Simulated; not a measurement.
# Transmission: Na chain with two Fe atoms in line

The transmission of a Na chain with two Fe atoms in line, at zero bias (PBE). The grey steps count the channels that the perfect lead has open at each energy, the most that could pass.

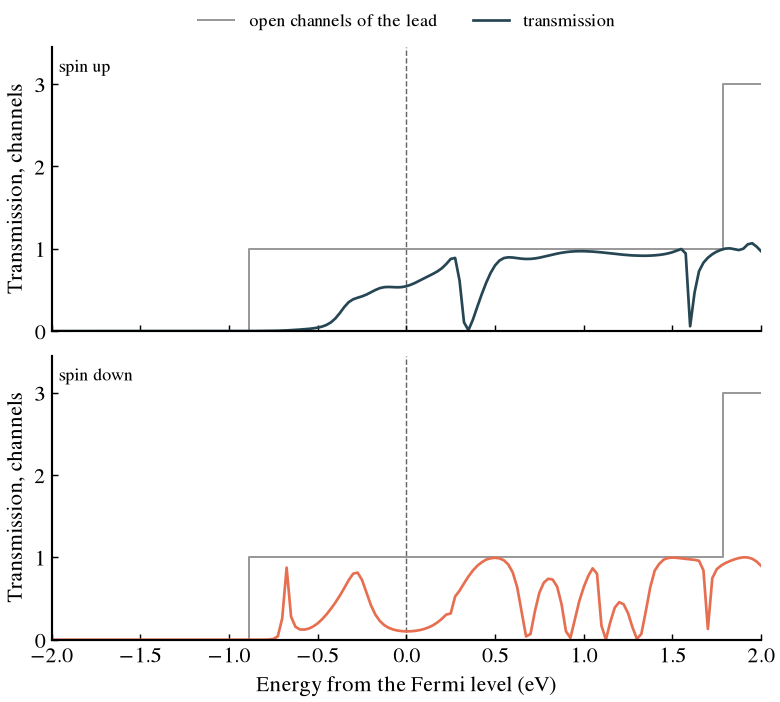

At the Fermi level 0.545 of one spin-up and 0.101 of one spin-down channel get through, together 0.323 G₀ (G₀ = 2e²/h, both spins of one channel) at low temperature; averaged over the energies that count at 300 K it is 0.332 G₀. The leads are straight, evenly spaced chains, which a free chain of such atoms needn't be. Between the leads the chain isn't straight: an atom stands 1.9 Å off the axis.

Unless a measurement is named, the values are calculated.

Cost of the run (SCF and transmission, PBE, spin-polarised, Na7Fe, 16 atoms, k-mesh 1×1×2, cutoff 420 eV): 6.5 min of wall time on 4 threads of Arm Neoverse V1, shared host.
